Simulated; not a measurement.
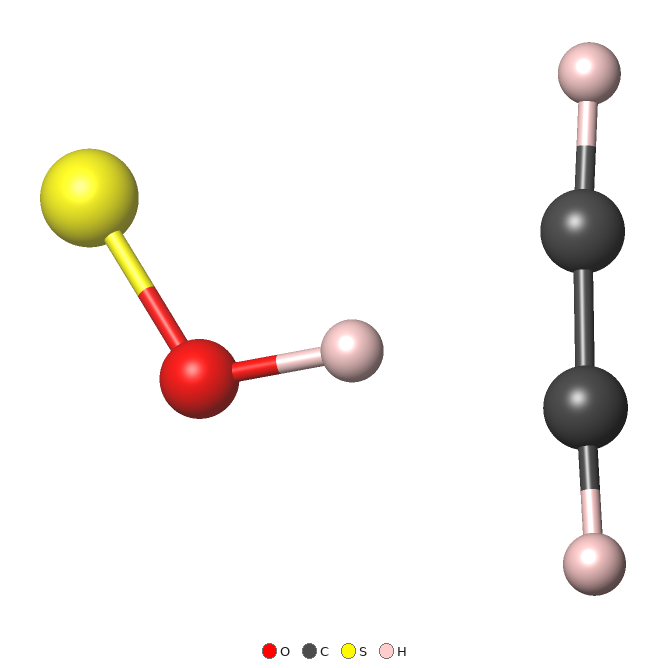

Charge +1, singlet. The geometry was computed by an optimisation with PBE0-D4/def2-TZVP. No frequency run is at hand to confirm it as a minimum. Properties computed with RKS PBE0-D4/def2-TZVPP.

Question: Give the HOMO–LUMO gap at this level.

Answer: 2.05 eV.

Question: Give the HOMO energy (Kohn–Sham orbital) at this level.

Answer: −13.63 eV.

Question: Give the dispersion correction at this level.

Answer: −8.1 kJ/mol.

A run of the PBE0-D4/def2-TZVPP calculation behind this (7 atoms in its input) took 3.8 s (wall time) on 2 threads of Arm Neoverse V2. The host was shared with other jobs. The program was a development build.
